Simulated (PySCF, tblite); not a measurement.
# C₂H₂ClN₃: changes of charge

Aim: compute the changes of charge of C₂H₂ClN₃ (`Clc1ncn[nH]1`).

Programs: tblite 0.8.0 and PySCF 2.14.0, with routines of our own; each step states its level. All values are computed. Atoms count from 0.

## 1. The starting structure

8 atoms, charge 0, multiplicity 1; geometry from: start built from the parent or by distance geometry.

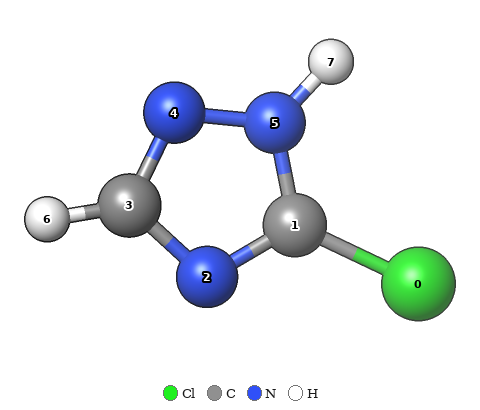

The starting geometry (chlorine green, carbon grey, nitrogen blue, hydrogen white).

## 2. Relaxing the molecule with GFN2-xTB

Job settings and geometry (Å):

```
{"job": {"kind": "relax", "xc": "GFN2-xTB", "basis": "xTB"}, "charge": 0, "multiplicity": 1}
Cl     2.651700    -0.412200    -0.339300
C      0.891400    -0.189900    -0.156500
N     -0.017800    -1.144200    -0.359000
C     -1.250300    -0.594700    -0.119800
N     -1.031400     0.653900     0.301900
N      0.260700     0.927500     0.268600
H     -2.226900    -1.075300    -0.186100
H      0.740600     1.853800     0.541000
```

The run is started by

```
$ OMP_NUM_THREADS=1 python redox_run.py task.json out
```

This one command runs all jobs of the session in turn.

The log of the run:

```text
step      E/eV     max force
  0    -505.90934    3.231
  1    -506.19113    1.685
  2    -506.34150    1.286
  3    -506.40628    0.557
  4    -506.41523    0.234
  5    -506.41650    0.121
  6    -506.41700    0.072
  7    -506.41740    0.037
  8    -506.41750    0.033
  9    -506.41758    0.027
 10    -506.41765    0.021
 11    -506.41769    0.019
 12    -506.41772    0.017
 13    -506.41775    0.018
 14    -506.41777    0.014
 15    -506.41777    0.006
```

The steps of the relaxation:

```
step  energy from step 0 (eV)  largest force (eV/Å)
   0                   0.0000                3.2313
   1                  -0.2818                1.6846
   2                  -0.4322                1.2858
   3                  -0.4969                0.5565
   4                  -0.5059                0.2342
   5                  -0.5072                0.1208
   6                  -0.5077                0.0723
   7                  -0.5081                0.0372
   8                  -0.5082                0.0330
   9                  -0.5082                0.0270
  10                  -0.5083                0.0208
  11                  -0.5084                0.0190
  12                  -0.5084                0.0165
  13                  -0.5084                0.0180
  14                  -0.5084                0.0145
  15                  -0.5084                0.0064
```

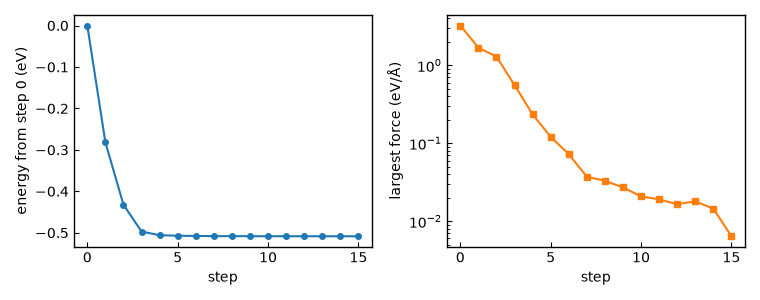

Energy and force, step by step.

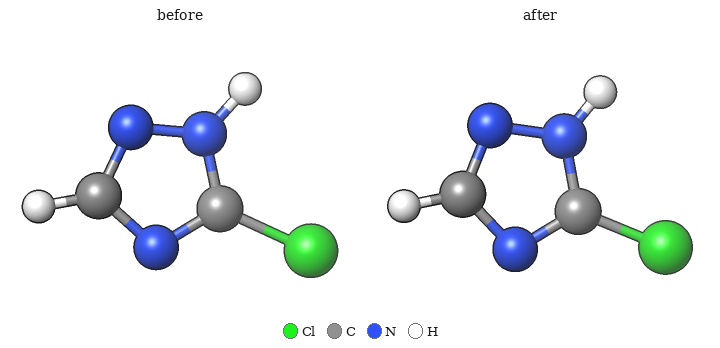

Before and after, at one scale.

Close pairs (by a distance rule), those that changed most:

```
  bond  before (Å)  after (Å)  change (Å)
Cl0–C1       1.784      1.685      -0.099
 N5–H7       1.078      1.008      -0.070
 C3–N4       1.336      1.309      -0.027
 C1–N2       1.334      1.309      -0.025
 C3–H6       1.090      1.069      -0.021
 N2–C3       1.370      1.351      -0.019
 N4–N5       1.321      1.339      +0.018
 C1–N5       1.352      1.354      +0.002
```

The next job starts from the end point, and lists it.

## 3. Vibrational analysis with GFN2-xTB

Job settings and geometry (Å):

```
{"job": {"kind": "ir", "xc": "GFN2-xTB", "basis": "xTB"}, "charge": 0, "multiplicity": 1}
Cl     2.550440    -0.375519    -0.325254
C      0.879669    -0.239992    -0.152502
N     -0.016133    -1.165379    -0.385059
C     -1.181068    -0.546196    -0.093797
N     -1.045298     0.694557     0.299564
N      0.277862     0.898759     0.264491
H     -2.129280    -1.033238    -0.178149
H      0.681922     1.785832     0.521575
```

The log of the run:

```text
mode    cm-1     km/mol
  1     244.6      0.96
  2     284.2      1.64
  3     479.0      2.74
  4     587.6     44.35
  5     656.4     32.31
  6     671.5     20.73
  7     855.7      2.63
  8     942.5     24.29
  9     978.6     30.13
 10    1072.6     22.84
 11    1118.6      2.13
 12    1187.5     21.32
 13    1300.2     67.08
 14    1336.9     36.47
 15    1400.1     62.94
 16    1511.3     74.20
 17    3205.9      3.00
 18    3449.6     41.73
ZPE 127.299  H(298)-E 142.069  G(298)-E 52.092 kJ/mol  S 301.78 J/(mol K)
```

Hardware: 1 thread of Arm Neoverse V1, shared host.

The strongest bands and the atoms that carry them (share of the mass-weighted mode):

```
cm⁻¹  km/mol                               atoms
 588    44.4           H7 45 %, N5 35 %, C1 11 %
 656    32.3           H7 44 %, C1 22 %, N4 18 %
 979    30.1  N2 33 %, N5 27 %, C1 20 %, H6 12 %
1300    67.1           C3 35 %, N2 30 %, N4 18 %
1337    36.5           N5 40 %, C1 35 %, H7 13 %
1400    62.9  C1 34 %, C3 24 %, N4 24 %, N2 16 %
1511    74.2  C3 31 %, C1 27 %, N2 21 %, N4 17 %
3450    41.7                             H7 93 %
```

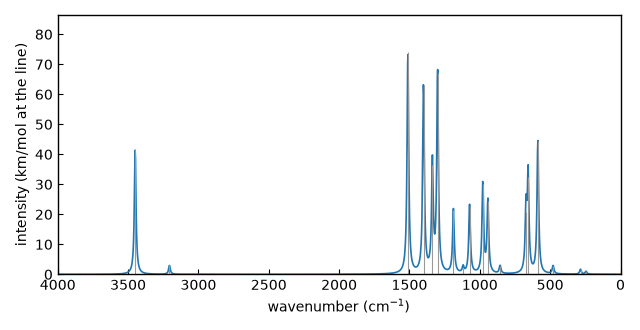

The infrared spectrum from these modes, unscaled. Lines are broadened to a width of 14 cm⁻¹ (Lorentzian).

## 4. Optimising the geometry at PBE0-D3(BJ)/def2-SVP

The job, as its differences from that of step 3:

```diff
@@ -1,2 +1,2 @@
-{"job": {"kind": "ir", "xc": "GFN2-xTB", "basis": "xTB"}, "charge": 0, "multiplicity": 1}
+{"job": {"xc": "PBE0", "basis": "def2-SVP", "d3": "d3bj", "grid": 1, "kind": "geom"}, "charge": 0, "multiplicity": 1}
 Cl     2.550440    -0.375519    -0.325254
```

The log of the run:

```text
step   0  E = -701.11402248  max force = 0.017347
step   1  E = -701.11495938  max force = 0.004351
step   2  E = -701.11499219  max force = 0.000207
step   3  E = -701.11499225  max force = 0.000076
optimisation converged
```

It took 13 s on 1 thread of Arm Neoverse V1, shared host.

The steps of the relaxation:

```
step  energy from step 0 (eV)  largest force component (eV/Å)
   0                   0.0000                          0.8920
   1                  -0.0255                          0.2237
   2                  -0.0264                          0.0106
   3                  -0.0264                          0.0039
```

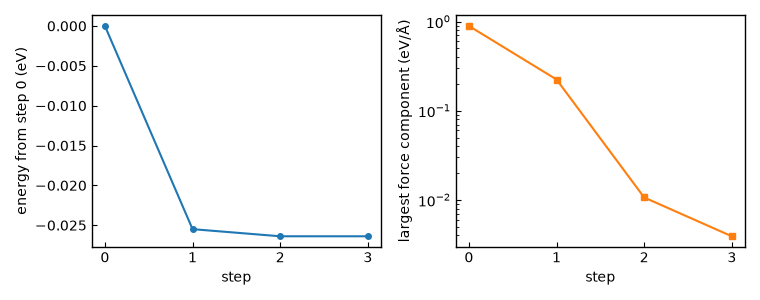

Energy and force, step by step.

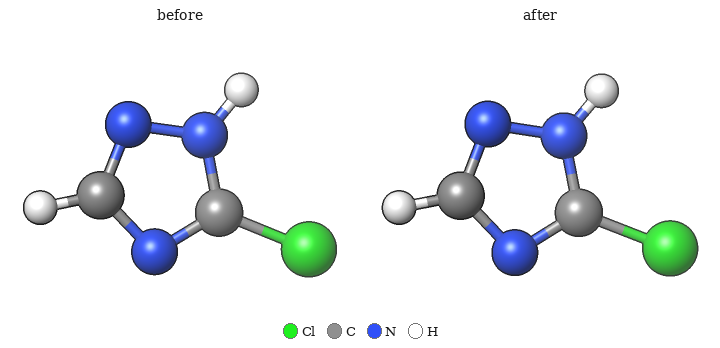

The geometry before (left) and after (right).

Distances of close pairs at the start and the end, largest changes first:

```
  bond  before (Å)  after (Å)  change (Å)
 C3–H6       1.069      1.089      +0.020
Cl0–C1       1.685      1.700      +0.015
 C3–N4       1.309      1.318      +0.010
 N2–C3       1.351      1.358      +0.007
 C1–N5       1.354      1.349      -0.005
 N5–H7       1.008      1.013      +0.005
 C1–N2       1.309      1.306      -0.003
 N4–N5       1.339      1.337      -0.002
```

The next job starts from the end point, and lists it.

```
                         at the end point                 value
  point group (found at 0.08 Å tolerance)                    Cs
rotational constants (GHz, main isotopes)  10.022, 2.199, 1.803
                        dipole moment (D)                  2.30
```

## 5. Harmonic vibrations (C2H2ClN3): PBE0-D3(BJ)/def2-SVP

Job settings and geometry (Å):

```
{"job": {"xc": "PBE0", "basis": "def2-SVP", "d3": "d3bj", "grid": 2, "kind": "hessian"}, "charge": 0, "multiplicity": 1}
Cl     2.570274    -0.355663    -0.306165
C      0.881775    -0.240355    -0.149054
N     -0.002011    -1.169786    -0.396737
C     -1.170930    -0.542808    -0.107136
N     -1.050142     0.705326     0.299697
N      0.273791     0.888507     0.268880
H     -2.143122    -1.025096    -0.198792
H      0.693435     1.771977     0.532432
```

The log of the run:

```text
coarse grid: 8224 points
cycle   1  E = -700.9885915780  dE =  1.281e+00  |g| = 4.830e-01  |ddm| = 3.408e+00
cycle   2  E = -700.8791866503  dE =  1.094e-01  |g| = 8.682e-01  |ddm| = 1.240e+00
cycle   3  E = -701.0450178254  dE = -1.658e-01  |g| = 5.907e-02  |ddm| = 7.775e-01
cycle   4  E = -701.0454674823  dE = -4.497e-04  |g| = 3.785e-02  |ddm| = 8.943e-02
cycle   5  E = -701.0457791523  dE = -3.117e-04  |g| = 1.191e-02  |ddm| = 4.039e-02
cycle   6  E = -701.0458069976  dE = -2.785e-05  |g| = 4.709e-03  |ddm| = 1.412e-02
cycle   7  E = -701.0458122140  dE = -5.216e-06  |g| = 8.983e-04  |ddm| = 4.897e-03
final grid: 77888 points
cycle   8  E = -701.1150013417  dE = -1.885e-05  |g| = 5.496e-03  |ddm| = 1.773e-02
cycle   9  E = -701.1149982993  dE =  3.042e-06  |g| = 6.741e-03  |ddm| = 1.141e-02
cycle  10  E = -701.1150085920  dE = -1.029e-05  |g| = 7.879e-04  |ddm| = 6.589e-03
cycle  11  E = -701.1150087288  dE = -1.368e-07  |g| = 2.118e-04  |ddm| = 8.877e-04
cycle  12  E = -701.1150087376  dE = -8.773e-09  |g| = 8.585e-05  |ddm| = 2.631e-04
cycle  13  E = -701.1150087390  dE = -1.372e-09  |g| = 3.904e-05  |ddm| = 1.038e-04
cycle  14  E = -701.1150087394  dE = -3.683e-10  |g| = 1.031e-05  |ddm| = 4.781e-05
cycle  15  E = -701.1150087394  dE = -2.558e-11  |g| = 2.843e-06  |ddm| = 1.037e-05
converged SCF energy = -701.1150087394

mode    cm-1
  1     257.3
  2     326.9
  3     519.4
  4     614.1
  5     708.6
  6     721.4
  7     913.8
  8     989.7
  9    1042.5
 10    1167.0
 11    1242.5
 12    1277.5
 13    1353.2
 14    1461.1
 15    1502.2
 16    1598.0
 17    3284.2
 18    3678.8
ZPE 135.526  H(298)-E 149.720  G(298)-E 60.671 kJ/mol  S 298.67 J/(mol K)
```

It took 94 s on 1 thread of Arm Neoverse V1, shared host; peak memory 1.5 GiB.

Zero-point energy 135.53 kJ/mol (xTB gave 127.30).

## 6. Single point (C2H2ClN3): wB97X-D3(BJ)/ma-def2-TZVP

Geometry: PBE0-D3(BJ)/def2-SVP.

The job, as its differences from that of step 5:

```diff
@@ -1,2 +1,2 @@
-{"job": {"xc": "PBE0", "basis": "def2-SVP", "d3": "d3bj", "grid": 2, "kind": "hessian"}, "charge": 0, "multiplicity": 1}
+{"job": {"kind": "sp", "xc": "wB97X", "basis": "ma-def2-TZVP", "d3": "d3bj", "grid": 2}, "charge": 0, "multiplicity": 1}
 Cl     2.570274    -0.355663    -0.306165
```

The log of the run:

```text
coarse grid: 8224 points
cycle   1  E = -701.9626455723  dE =  1.557e+00  |g| = 6.184e-01  |ddm| = 2.434e+00
cycle   2  E = -701.9594361975  dE =  3.209e-03  |g| = 7.145e-01  |ddm| = 1.017e+00
cycle   3  E = -702.0578018784  dE = -9.837e-02  |g| = 5.654e-02  |ddm| = 4.212e-01
cycle   4  E = -702.0585398211  dE = -7.379e-04  |g| = 3.139e-02  |ddm| = 8.031e-02
cycle   5  E = -702.0587870348  dE = -2.472e-04  |g| = 9.616e-03  |ddm| = 3.425e-02
cycle   6  E = -702.0588139522  dE = -2.692e-05  |g| = 3.876e-03  |ddm| = 1.526e-02
cycle   7  E = -702.0588186013  dE = -4.649e-06  |g| = 1.725e-03  |ddm| = 5.732e-03
final grid: 77888 points
cycle   8  E = -702.0394710559  dE = -4.294e-05  |g| = 4.813e-03  |ddm| = 5.183e-02
cycle   9  E = -702.0394723742  dE = -1.318e-06  |g| = 2.673e-03  |ddm| = 5.778e-03
cycle  10  E = -702.0394732294  dE = -8.553e-07  |g| = 9.110e-04  |ddm| = 2.434e-03
cycle  11  E = -702.0394733963  dE = -1.669e-07  |g| = 1.845e-04  |ddm| = 7.130e-04
cycle  12  E = -702.0394734074  dE = -1.110e-08  |g| = 6.675e-05  |ddm| = 2.700e-04
cycle  13  E = -702.0394734087  dE = -1.314e-09  |g| = 1.996e-05  |ddm| = 7.631e-05
converged SCF energy = -702.0394734087
```

Wall time 11 s (1 thread of Arm Neoverse V1, shared host); peak memory 0.72 GiB.

## 7. Single point (C2H2ClN3+ (doublet)): wB97X-D3(BJ)/ma-def2-TZVP

Geometry: PBE0-D3(BJ)/def2-SVP, that of another charge or spin state.

The job, as its differences from that of step 6:

```diff
@@ -1,2 +1,2 @@
-{"job": {"kind": "sp", "xc": "wB97X", "basis": "ma-def2-TZVP", "d3": "d3bj", "grid": 2}, "charge": 0, "multiplicity": 1}
+{"job": {"kind": "sp", "xc": "wB97X", "basis": "ma-def2-TZVP", "d3": "d3bj", "grid": 2}, "charge": 1, "multiplicity": 2}
 Cl     2.570274    -0.355663    -0.306165
```

The log of the run:

```text
final grid: 77888 points
cycle   1  E = -701.6512284617  dE = -2.037e-02  |g| = 1.911e-01  |ddm| = 3.689e-01
cycle   2  E = -701.6535500599  dE = -2.322e-03  |g| = 1.813e-01  |ddm| = 2.529e-01
cycle   3  E = -701.6674789457  dE = -1.393e-02  |g| = 2.170e-02  |ddm| = 1.350e-01
cycle   4  E = -701.6677496729  dE = -2.707e-04  |g| = 8.463e-03  |ddm| = 2.040e-02
cycle   5  E = -701.6678677651  dE = -1.181e-04  |g| = 5.463e-03  |ddm| = 1.313e-02
cycle   6  E = -701.6679313966  dE = -6.363e-05  |g| = 2.380e-03  |ddm| = 1.082e-02
cycle   7  E = -701.6679557767  dE = -2.438e-05  |g| = 1.432e-03  |ddm| = 8.142e-03
cycle   8  E = -701.6679618575  dE = -6.081e-06  |g| = 7.866e-04  |ddm| = 4.162e-03
cycle   9  E = -701.6679636174  dE = -1.760e-06  |g| = 3.547e-04  |ddm| = 2.683e-03
cycle  10  E = -701.6679638217  dE = -2.043e-07  |g| = 1.563e-04  |ddm| = 7.426e-04
cycle  11  E = -701.6679638868  dE = -6.516e-08  |g| = 5.303e-05  |ddm| = 5.136e-04
cycle  12  E = -701.6679638942  dE = -7.394e-09  |g| = 2.966e-05  |ddm| = 1.268e-04
converged SCF energy = -701.6679638942
```

Run time: 22 s. Hardware: 1 thread of Arm Neoverse V1, shared host; peak memory 0.79 GiB.

## 8. Geometry optimisation with GFN2-xTB

This step treats C₂H₂ClN₃+ (doublet), labelled `Cl[C]1N=CN=[NH+]1` (the label fixes atoms and charge, not where charge and spin sit).

Job settings and geometry (Å):

```
{"job": {"kind": "relax", "xc": "GFN2-xTB", "basis": "xTB"}, "charge": 1, "multiplicity": 2}
Cl     2.586500    -0.361800    -0.311400
C      0.871000    -0.231700    -0.172100
N      0.015400    -1.177400    -0.393500
C     -1.173400    -0.528200    -0.127700
N     -1.053400     0.701500     0.311000
N      0.262800     0.886800     0.260100
H     -2.142700    -1.019300    -0.209800
H      0.704900     1.781000     0.537500
```

The log of the run:

```text
step      E/eV     max force
  0    -491.52902    2.980
  1    -491.77140    1.025
  2    -491.80372    0.839
  3    -491.81932    0.381
  4    -491.82615    0.234
  5    -491.82802    0.206
  6    -491.83094    0.144
  7    -491.83238    0.134
  8    -491.83426    0.147
  9    -491.83557    0.128
 10    -491.83620    0.069
 11    -491.83636    0.030
 12    -491.83642    0.029
 13    -491.83646    0.014
 14    -491.83647    0.009
```

Step by step:

```
step  energy from step 0 (eV)  largest force (eV/Å)
   0                   0.0000                2.9798
   1                  -0.2424                1.0245
   2                  -0.2747                0.8393
   3                  -0.2903                0.3811
   4                  -0.2971                0.2336
   5                  -0.2990                0.2061
   6                  -0.3019                0.1437
   7                  -0.3034                0.1336
   8                  -0.3052                0.1469
   9                  -0.3066                0.1283
  10                  -0.3072                0.0687
  11                  -0.3073                0.0305
  12                  -0.3074                0.0288
  13                  -0.3074                0.0141
  14                  -0.3075                0.0086
```

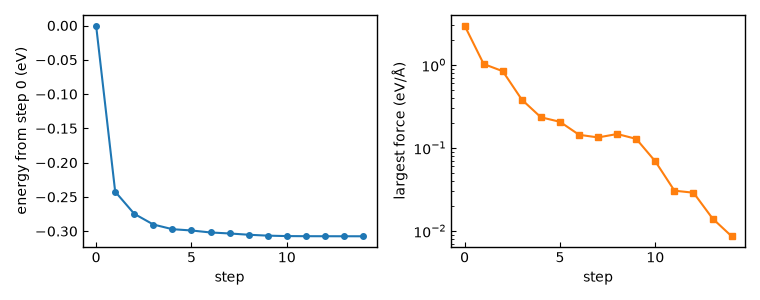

Energy and largest force along the relaxation.

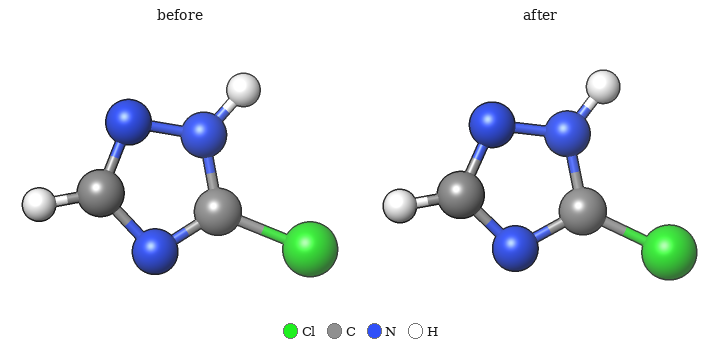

The geometry before (left) and after (right).

Close pairs (by a distance rule), those that changed most:

```
  bond  before (Å)  after (Å)  change (Å)
Cl0–C1       1.726      1.662      -0.064
 N2–C3       1.380      1.323      -0.057
 C1–N2       1.294      1.337      +0.043
 N5–H7       1.035      1.018      -0.017
 C1–N5       1.345      1.361      +0.017
 C3–H6       1.090      1.075      -0.015
 N4–N5       1.330      1.317      -0.013
 C3–N4       1.311      1.323      +0.012
```

The final coordinates are the input of the step that follows.

## 9. Harmonic vibrations with GFN2-xTB

Job settings and geometry (Å):

```
{"job": {"kind": "ir", "xc": "GFN2-xTB", "basis": "xTB"}, "charge": 1, "multiplicity": 2}
Cl     2.562102    -0.418643    -0.334089
C      0.922861    -0.211737    -0.149944
N     -0.020930    -1.127149    -0.393590
C     -1.189077    -0.566765    -0.123737
N     -1.004867     0.678876     0.283282
N      0.290375     0.916328     0.274493
H     -2.148063    -1.043400    -0.215634
H      0.658786     1.823418     0.553213
```

The log of the run:

```text
mode    cm-1     km/mol
  1     232.4      0.01
  2     278.2      2.55
  3     477.1      6.31
  4     543.2     22.65
  5     609.7      1.96
  6     680.2    112.37
  7     749.8    213.63
  8     845.3     11.67
  9     929.9     91.94
 10    1042.6      7.82
 11    1060.0      0.07
 12    1209.5     27.36
 13    1245.9     46.34
 14    1264.3      0.68
 15    1366.6     25.93
 16    1371.3     19.28
 17    3144.9    107.16
 18    3321.5    192.53
ZPE 121.854  H(298)-E 137.021  G(298)-E 44.708 kJ/mol  S 309.62 J/(mol K)
```

Which atoms move in the most intense modes:

```
cm⁻¹  km/mol                               atoms
 680   112.4                             H7 89 %
 750   213.6  N4 35 %, N5 20 %, C3 18 %, N2 17 %
 930    91.9  N5 30 %, N2 20 %, H6 16 %, N4 12 %
1210    27.4  C3 29 %, N4 27 %, C1 14 %, N2 14 %
1246    46.3  C1 41 %, N5 20 %, C3 18 %, N4 11 %
1367    25.9           C1 33 %, N2 21 %, C3 21 %
3145   107.2                             H6 91 %
3322   192.5                             H7 93 %
```

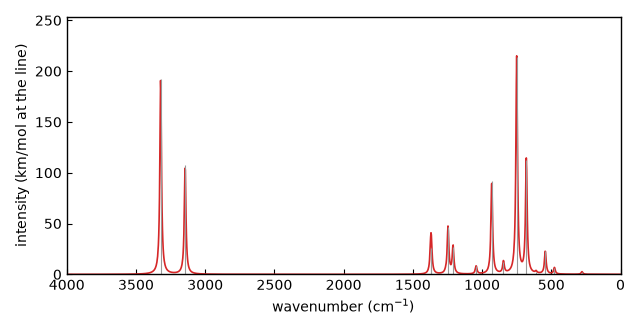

The infrared spectrum from these modes, unscaled. Lines are broadened to a width of 14 cm⁻¹ (Lorentzian).

## 10. Relaxing the molecule at PBE0-D3(BJ)/def2-SVP

This step treats C₂H₂ClN₃+ (doublet), labelled `Cl[C]1N=CN=[NH+]1` (the label fixes atoms and charge, not where charge and spin sit).

The job, as its differences from that of step 9:

```diff
@@ -1,2 +1,2 @@
-{"job": {"kind": "ir", "xc": "GFN2-xTB", "basis": "xTB"}, "charge": 1, "multiplicity": 2}
+{"job": {"xc": "PBE0", "basis": "def2-SVP", "d3": "d3bj", "grid": 1, "kind": "geom"}, "charge": 1, "multiplicity": 2}
 Cl     2.562102    -0.418643    -0.334089
```

The log of the run:

```text
step   0  E = -700.74870629  max force = 0.079061
step   1  E = -700.74989058  max force = 0.046099
step   2  E = -700.75855659  max force = 0.014631
step   3  E = -700.75924157  max force = 0.011572
step   4  E = -700.75981726  max force = 0.003351
step   5  E = -700.75988916  max force = 0.001730
step   6  E = -700.75990066  max force = 0.000208
optimisation converged
```

Wall time 43 s (1 thread of Arm Neoverse V1, shared host).

The steps of the relaxation:

```
step  energy from step 0 (eV)  largest force component (eV/Å)
   0                   0.0000                          4.0655
   1                  -0.0322                          2.3705
   2                  -0.2680                          0.7524
   3                  -0.2867                          0.5951
   4                  -0.3023                          0.1723
   5                  -0.3043                          0.0890
   6                  -0.3046                          0.0107
```

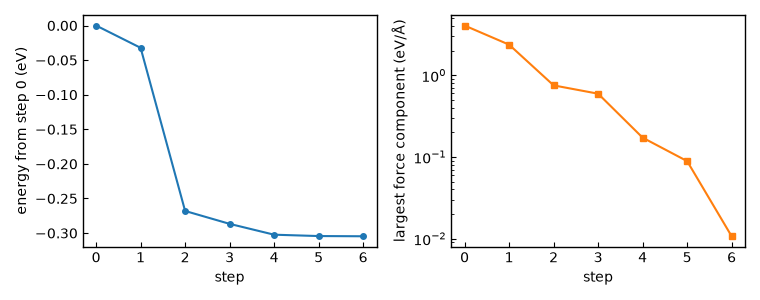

Energy and largest force along the relaxation.

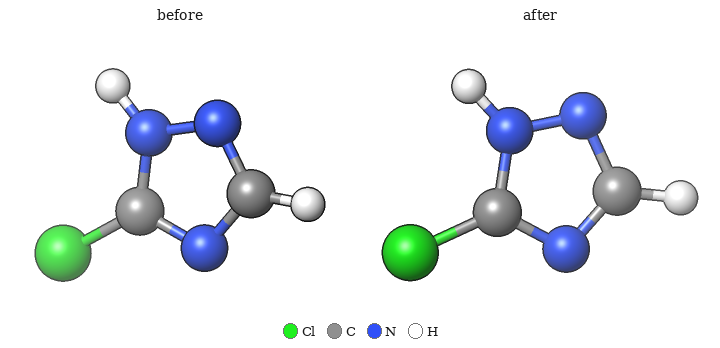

Before and after, at one scale.

Distances of close pairs at the start and the end, largest changes first:

```
  bond  before (Å)  after (Å)  change (Å)
 C3–N4       1.323      1.404      +0.081
 C1–N5       1.361      1.398      +0.037
 N4–N5       1.317      1.280      -0.037
Cl0–C1       1.662      1.638      -0.024
 C3–H6       1.075      1.093      +0.018
 N2–C3       1.323      1.311      -0.012
 N5–H7       1.018      1.026      +0.008
 C1–N2       1.337      1.330      -0.007
```

The final coordinates are the input of the step that follows.

```
                         at the end point                value
  point group (found at 0.08 Å tolerance)                   Cs
rotational constants (GHz, main isotopes)  9.468, 2.275, 1.834
                                     ⟨S²⟩                0.759
```

[end of part 1 of 2]
